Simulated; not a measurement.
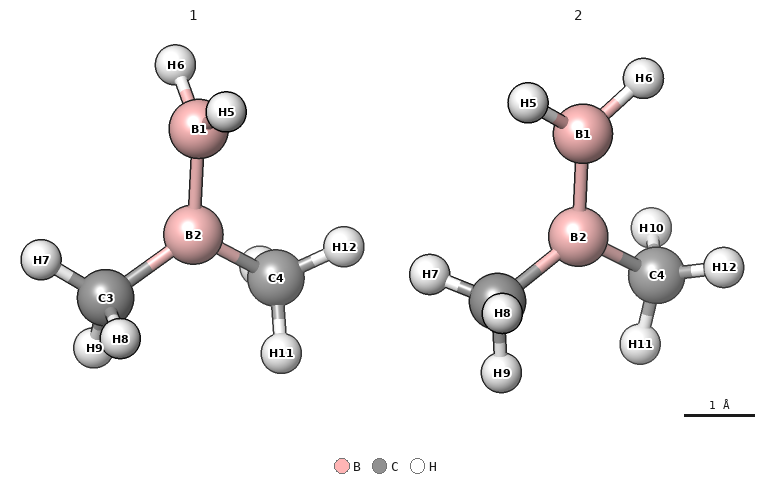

Two geometries of C2H8B2, drawn at one scale. One is the start of a relaxation, the other its converged end. Style: ball-and-stick. Shown at a tilt.

Computed with an electronic-structure code, RKS r2SCAN-D4/STO-3G. Settings: no spin polarisation; force threshold 0.015 eV/Å; at most 40 steps.

**Which one is relaxed?**

Structure 1 is the relaxed one. The run was meant to prepare an end point of a later path (torsion) calculation, from a guessed geometry; whether the relaxed structure still is that end point isn't judged here. The largest moves after the best rigid fit, 1.25 Å, are those of H5 and H6. Largest moves by element: H 1.25 Å, C 0.21 Å, B 0.07 Å. Some distances before and after: C3–H8 1.166 → 1.104 Å, B1–H6 1.230 → 1.177 Å, B1–B2 1.596 → 1.630 Å, C4–H12 1.071 → 1.097 Å. Bond angles that change, for instance: H11–C4–H12 115.2° → 108.9°, B2–C4–H12 110.3° → 114.8°, B2–C3–H8 109.8° → 106.9°. Among other motions, groups turn about B1–B2 by about 85°, B2–C4 by about 35°, B2–C3 by about 30°. After 11 geometry steps the energy has fallen by 108.2 kJ/mol. The largest force component goes from 3.4 to 0.0058 eV/Å. The run took about 22 core-seconds on a shared host.

Limits of the set-up: STO-3G is a minimal basis, so the numbers are rough.
